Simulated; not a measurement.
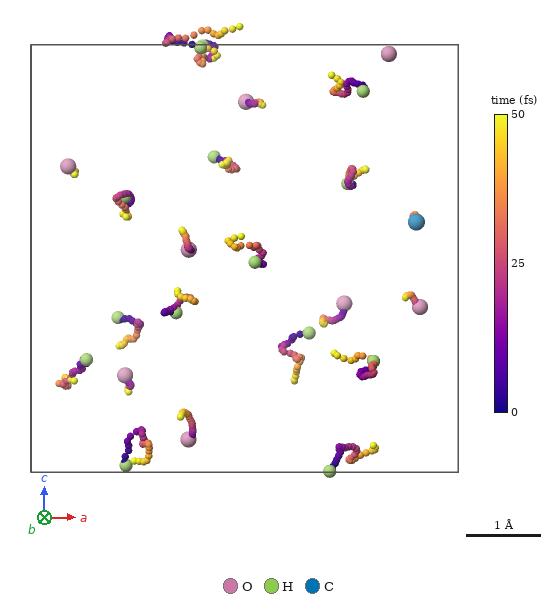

Molecular dynamics of a periodic cell with 6 H2O + 1 HCOOH at 1.316 g/cm³, 50 fs long. Dots mark each atom's position at evenly spaced times, coloured by time; spheres stand at the starting positions. Seen along the b axis in the simulation cell.

Method: DFT r2SCAN-D3(BJ), scalar-relativistic, plane waves, PAW. Settings: plane-wave cutoff 500 eV; k-point mesh 1 × 1 × 1; Fermi-Dirac smearing 0.05 eV; low-accuracy preset; Langevin thermostat (NVT); set temperature 700 K; time step 0.5 fs; friction 0.02 per fs.

Input
```yaml
accuracy: low
crystal:
  lattice:
    - [5.792936, 0.0, 0.0]
    - [0.0, 5.792936, 0.0]
    - [0.0, 0.0, 5.792936]
  atoms:
    - { symbol: O, position: [0.3693063, 0.18104674, 0.52057326] }
    - { symbol: H, position: [0.33977348, 0.25652216, 0.37307158] }
    - { symbol: H, position: [0.52436158, 0.11355145, 0.49115939] }
    - { symbol: O, position: [0.36849838, 0.36357366, 0.07663465] }
    - { symbol: H, position: [0.39701193, 0.50693491, -0.00644839] }
    - { symbol: H, position: [0.22249785, 0.30698154, 0.01590822] }
    - { symbol: O, position: [0.73322792, 0.93029138, 0.39476447] }
    - { symbol: H, position: [0.80177792, 1.00968799, 0.2594905] }
    - { symbol: H, position: [0.65115161, 0.80131047, 0.3255932] }
    - { symbol: O, position: [0.50341308, 0.79799848, 0.86668468] }
    - { symbol: H, position: [0.40229305, 0.83748585, 0.99771551] }
    - { symbol: H, position: [0.42879647, 0.87320004, 0.73778982] }
    - { symbol: O, position: [0.22031993, 0.81864805, 0.22666135] }
    - { symbol: H, position: [0.20377615, 0.91789786, 0.36177517] }
    - { symbol: H, position: [0.13002788, 0.67673507, 0.26341042] }
    - { symbol: O, position: [0.83745039, 0.14814487, 0.97854919] }
    - { symbol: H, position: [0.69911421, 0.23979899, 1.00211651] }
    - { symbol: H, position: [0.77755275, 0.01773191, 0.89127273] }
    - { symbol: O, position: [1.08717487, 0.52837965, 0.71564539] }
    - { symbol: C, position: [0.90197718, 0.48708647, 0.58538135] }
    - { symbol: O, position: [0.91037859, 0.41824116, 0.3863846] }
    - { symbol: H, position: [1.22016163, 0.44719854, 0.64455363] }
    - { symbol: H, position: [0.74123304, 0.53498605, 0.67509737] }
basis:
  ecutwfc: 500.0
kpoints:
  mp_grid: { grid: [1, 1, 1] }
hamiltonian:
  xc: r2scan
  dispersion: d3bj
scf:
  occupations: { method: fermi_dirac, width: 0.05 }
  lower_state_search: "off"
md:
  timestep: 0.5
  n_steps: 100
  ensemble: nvt_langevin
  temperature: 700.0
  initial_velocities: maxwell_boltzmann
  seed: 530480
  friction: 0.02
```

Launched with:
```bash
dft run input.yaml --threads 1 --pin off --max-ram 3072MiB --backend cpu --events-out ev --progress --plain --runs-dir out
```

**Describe the motion.**

In the second half of the run the atoms are, in the root-mean-square, this far from where they began (common drift taken out): H 0.50 Å, O 0.26 Å, C 0.10 Å. The heavy atoms stay within a fraction of a molecule's size of their starting places; so short a run doesn't tell a liquid from a solid. The mean temperature in the second half is 502 K (standard deviation 38 K). The potential energy still changes at the end, so equilibrium isn't shown. The potential energy in the second half lies on average 59.8 meV per atom above the first frame.

Limits of the set-up: the program's low-accuracy preset was used; the periodic images lie only 5.8 Å apart, so the values are limited by the cell's size.

The run took 16 min on 1 thread of Arm Neoverse V1, on a shared host, peak memory 0.56 GiB.
